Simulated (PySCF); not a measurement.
**Two runs on C5H10**

System: C5H10 (Cyclopropane, 1,1-dimethyl-), SMILES CC1(C)CC1.
Method of the first run: TDDFT PBE0/def2-SVP, vertical, gas phase, core orbitals frozen in the response (PySCF 2.14.0).

The geometry comes from this level: PBE0-D3(BJ)/def2-SVP. Text and figures count atoms from 1; the logs count them from 0 in places.

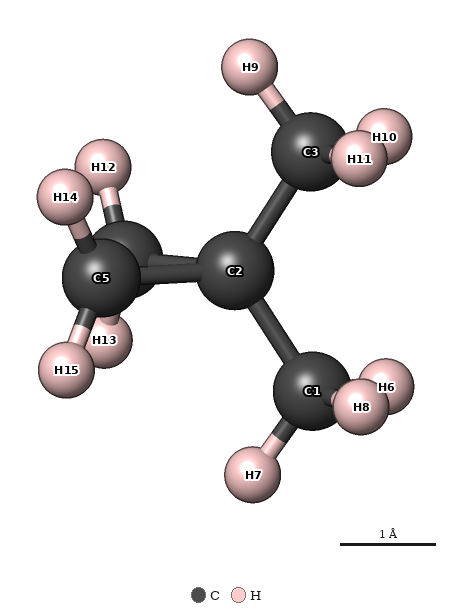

Fig. 1: The structure as given in the input (ball-and-stick view, seen at a tilt; atoms are numbered from 1 in the order of the input).

### The input, the first run
```
{"job": {"kind": "uv", "xc": "PBE0", "basis": "def2-SVP"}, "charge": 0, "multiplicity": 1}
C     -1.331051    -0.799297     0.035791
C     -0.006647    -0.075437    -0.013019
C      1.171244    -0.952400    -0.364922
C      0.001778     1.345525    -0.503757
C      0.217374     1.053156     0.954764
H     -1.572949    -1.247000    -0.942209
H     -2.152831    -0.118827     0.305566
H     -1.309874    -1.612041     0.780383
H      2.111176    -0.380110    -0.376247
H      1.042291    -1.406149    -1.361407
H      1.285804    -1.771700     0.363801
H      0.858890     1.682376    -1.094068
H     -0.949883     1.793201    -0.804581
H      1.222406     1.188956     1.364728
H     -0.586341     1.299659     1.654625
```

The first line tells a small driver script what to run in PySCF; the rest is the geometry in Å.

Launched with:
```bash
OMP_NUM_THREADS=1 python <driver script> task.json out
```

Hardware: 1 CPU thread, shared host.

### Output (the first run)
```
coarse grid: 11632 points
cycle   1  E = -196.0791126761  dE =  4.079e-01  |g| = 3.537e-01  |ddm| = 3.728e+00
cycle   2  E = -196.0740366132  dE =  5.076e-03  |g| = 3.936e-01  |ddm| = 8.962e-01
cycle   3  E = -196.1163756705  dE = -4.234e-02  |g| = 2.953e-02  |ddm| = 4.939e-01
cycle   4  E = -196.1164880609  dE = -1.124e-04  |g| = 1.984e-02  |ddm| = 4.952e-02
cycle   5  E = -196.1165799732  dE = -9.191e-05  |g| = 2.054e-03  |ddm| = 2.053e-02
cycle   6  E = -196.1165808055  dE = -8.323e-07  |g| = 7.776e-04  |ddm| = 3.125e-03
final grid: 109760 points
cycle   7  E = -196.1470870263  dE = -2.970e-05  |g| = 7.807e-03  |ddm| = 3.285e-02
cycle   8  E = -196.1470813479  dE =  5.678e-06  |g| = 9.139e-03  |ddm| = 1.921e-02
cycle   9  E = -196.1471038438  dE = -2.250e-05  |g| = 5.559e-04  |ddm| = 1.101e-02
cycle  10  E = -196.1471039108  dE = -6.700e-08  |g| = 1.545e-04  |ddm| = 6.957e-04
cycle  11  E = -196.1471039163  dE = -5.479e-09  |g| = 2.799e-05  |ddm| = 1.780e-04
cycle  12  E = -196.1471039164  dE = -1.450e-10  |g| = 1.352e-05  |ddm| = 4.551e-05
converged SCF energy = -196.1471039164

Static polarisability (au): isotropic 53.312, principal 50.638 53.308 55.990

Singlet excitations
state   eV       nm        f      main configurations
  1   8.1413    152.3   0.04303   H->L 0.99
  2   8.6624    143.1   0.00729   H-1->L 0.97
  3   8.7349    141.9   0.00000   H->L+1 0.99
  4   9.1691    135.2   0.00253   H-1->L+1 0.98
  5   9.2413    134.2   0.00575   H->L+2 0.99
  6   9.6149    129.0   0.09891   H->L+3 0.77, H-1->L+2 0.18
  7   9.8257    126.2   0.04330   H->L+4 0.95
  8   9.8736    125.6   0.00000   H->L+5 0.98
  9   9.9291    124.9   0.21990   H-1->L+2 0.75, H->L+3 0.19
 10  10.0776    123.0   0.00445   H->L+6 0.69, H-1->L+3 0.19, H-1->L+4 0.10

Triplet excitations (Tamm-Dancoff, eV): 7.9494 8.4403 8.4793 8.5944
```

The input of the second run differs as follows (lines with − go, lines with + come):
```diff
-"basis": "def2-SVP"
+"basis": "6-31G*"
```

What does this change do to the results?

The total energy of the second run is 83.7 kcal/mol lower, which measures the change of settings and not a stability. The HOMO goes from −7.57 to −7.38 eV. The LUMO goes from 1.85 to 2.78 eV. The dipole moment goes from 0.16 to 0.10 D. The lowest excitation goes from 8.14 to 8.80 eV. The strongest computed line goes from 9.93 to 10.19 eV (the strongest in each run, whichever transition that is). The number of SCF iterations is the same. The basis functions go from 120 to 90.

### Output (the second run)
```
coarse grid: 11632 points
cycle   1  E = -196.2785089327  dE =  4.482e-01  |g| = 4.017e-01  |ddm| = 3.224e+00
cycle   2  E = -196.2719540503  dE =  6.555e-03  |g| = 4.405e-01  |ddm| = 9.341e-01
cycle   3  E = -196.3245322289  dE = -5.258e-02  |g| = 3.106e-02  |ddm| = 5.105e-01
cycle   4  E = -196.3246760011  dE = -1.438e-04  |g| = 1.865e-02  |ddm| = 4.335e-02
cycle   5  E = -196.3247569312  dE = -8.093e-05  |g| = 1.989e-03  |ddm| = 1.719e-02
cycle   6  E = -196.3247576980  dE = -7.668e-07  |g| = 7.823e-04  |ddm| = 2.522e-03
final grid: 109760 points
cycle   7  E = -196.2804998927  dE = -2.959e-05  |g| = 8.225e-03  |ddm| = 2.260e-02
cycle   8  E = -196.2804948606  dE =  5.032e-06  |g| = 9.439e-03  |ddm| = 1.901e-02
cycle   9  E = -196.2805186510  dE = -2.379e-05  |g| = 5.395e-04  |ddm| = 1.042e-02
cycle  10  E = -196.2805187119  dE = -6.085e-08  |g| = 1.669e-04  |ddm| = 5.940e-04
cycle  11  E = -196.2805187183  dE = -6.454e-09  |g| = 2.815e-05  |ddm| = 1.569e-04
cycle  12  E = -196.2805187185  dE = -1.382e-10  |g| = 1.439e-05  |ddm| = 4.002e-05
converged SCF energy = -196.2805187185

Static polarisability (au): isotropic 51.120, principal 48.734 51.122 53.504

Singlet excitations
state   eV       nm        f      main configurations
  1   8.7956    141.0   0.03325   H->L 0.99
  2   9.2567    133.9   0.00000   H->L+1 0.99
  3   9.2671    133.8   0.00087   H-1->L 0.98
  4   9.6496    128.5   0.00470   H-1->L+1 0.99
  5  10.0325    123.6   0.01382   H->L+2 0.51, H->L+3 0.47
  6  10.1872    121.7   0.19314   H->L+3 0.45, H->L+2 0.39
  7  10.5214    117.8   0.03350   H->L+4 0.92
  8  10.5751    117.2   0.00288   H->L+6 0.71, H-1->L+2 0.12, H-1->L+3 0.10
  9  10.7299    115.6   0.16158   H-1->L+3 0.44, H-1->L+2 0.40
 10  10.7919    114.9   0.02380   H-1->L+4 0.47, H-1->L+3 0.22, H-1->L+2 0.21

Triplet excitations (Tamm-Dancoff, eV): 8.5465 8.8280 8.9004 8.9852
```

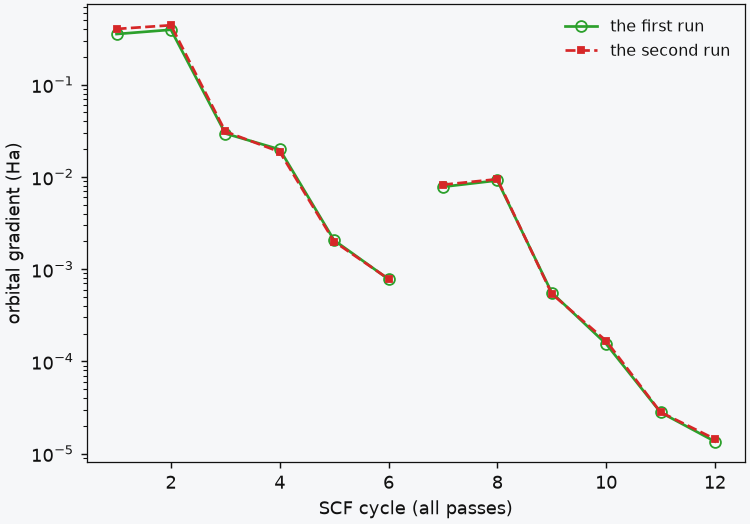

Fig. 2: Convergence of the two runs: orbital gradient against the SCF cycle. A break in a curve parts two SCF passes (coarse and final grid). The first run takes 12 cycles in all, and the second run takes 12.

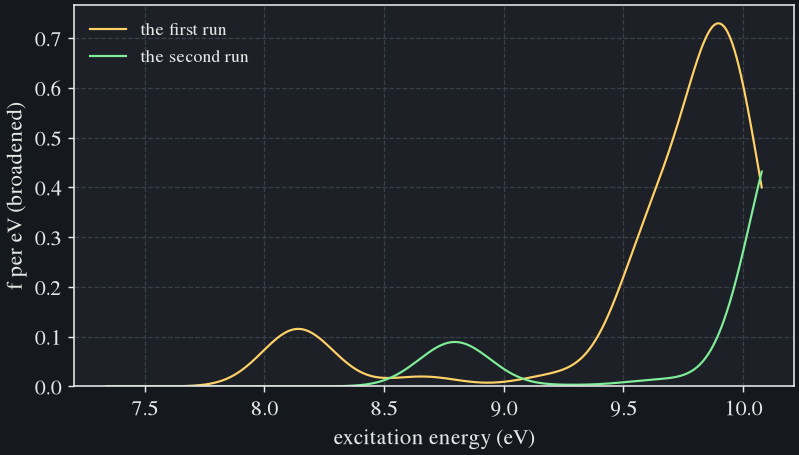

Fig. 3: Absorption of the two runs from their computed states, each broadened by a Gaussian of 0.35 eV full width; the range ends where the shorter list of states ends.

### The two runs side by side

| quantity | the first run | the second run |
| --- | --- | --- |
| outcome | converged | converged |
| total energy (hartree) | −196.147104 | −196.280519 |
| HOMO (eV) | −7.57 | −7.38 |
| LUMO (eV) | 1.85 | 2.78 |
| dipole moment (D) | 0.16 | 0.10 |
| lowest excitation (eV) | 8.14 | 8.80 |
| SCF iterations | 12 | 12 |
| strongest computed line (eV) | 9.93 | 10.19 |
| basis functions | 120 | 90 |
| wall time (shared host) | 23 s | 17 s |
